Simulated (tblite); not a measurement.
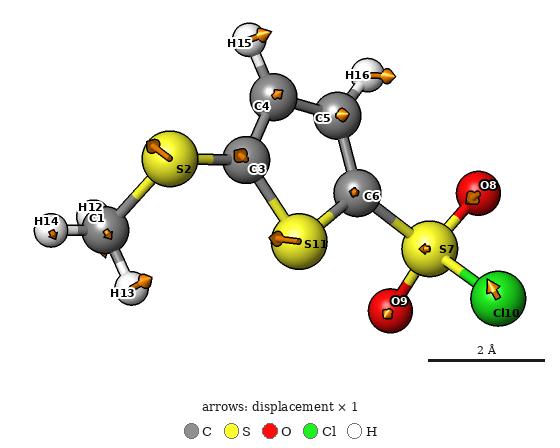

This is a relaxation of C₅H₅ClO₂S₃. The starting structure is drawn; orange arrows show the displacements, at their true length. The two geometries are superimposed by the best rigid fit.

Style: ball-and-stick. Shown at a tilt.

Computed with tblite 0.8.0, GFN2-xTB geometry optimisation, gas phase. 

Describe the change and its energy.

Answer. The energy falls by 0.332 eV in 104 geometry steps. The largest move after the best rigid fit is that of S2, 0.82 Å. Largest moves by element: S 0.82 Å, H 0.77 Å, C 0.44 Å, Cl 0.42 Å, O 0.41 Å. Some distances before and after: C6–S7 1.769 → 1.739 Å, C3–S11 1.718 → 1.741 Å, C1–H13 1.106 → 1.086 Å, C5–C6 1.382 → 1.362 Å. Among the angles between lasting bonds that change: C6–S7–Cl10 108.6° → 101.3°, C6–S7–O8 105.1° → 110.9°, S2–C1–H14 109.8° → 106.5°. Groups turn about S2–C3 by about 60°, C6–S7 by about 35°. Cost: 1.1 s on 1 thread of Arm Neoverse V2, on a shared host.
